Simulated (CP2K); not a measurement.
# 2-chloropyridine: bond lengths and angles

2-chloropyridine (C₅H₄ClN), its geometry optimised with PBE in CP2K. Hydrogen atoms carry no label.

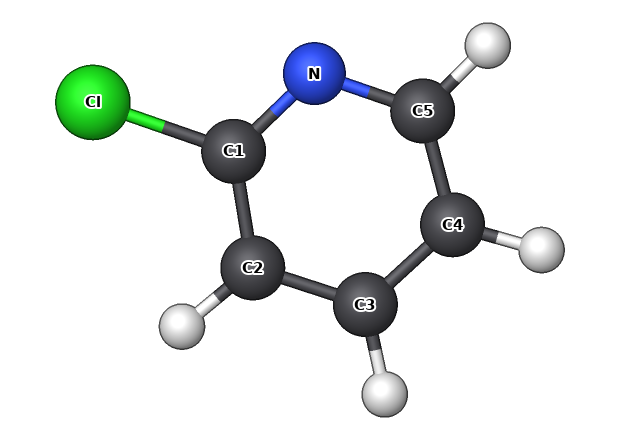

All atoms other than hydrogen lie in one plane, to within 0.01 Å. Among the bonds without hydrogen the shortest is a C–N bond with 1.327 Å, the longest a Cl–C bond with 1.753 Å.

| bond | length (Å) |
| --- | --- |
| Cl–C1 | 1.753 |
| C1–C2 | 1.401 |
| C1–N | 1.327 |
| C2–C3 | 1.393 |
| C3–C4 | 1.399 |
| C4–C5 | 1.395 |
| C5–N | 1.348 |

```
   angle  degrees
Cl–C1–C2    118.4
 Cl–C1–N    116.6
 C2–C1–N    125.1
C1–C2–C3    117.2
C2–C3–C4    119.2
C3–C4–C5    118.3
 C4–C5–N    123.6
 C1–N–C5    116.7
```

Measured cost: 6 min on 2 threads of Arm Neoverse V1, shared host (CP2K, relaxation, PBE, C5H4ClN, 11 atoms, basis TZV2P-MOLOPT).
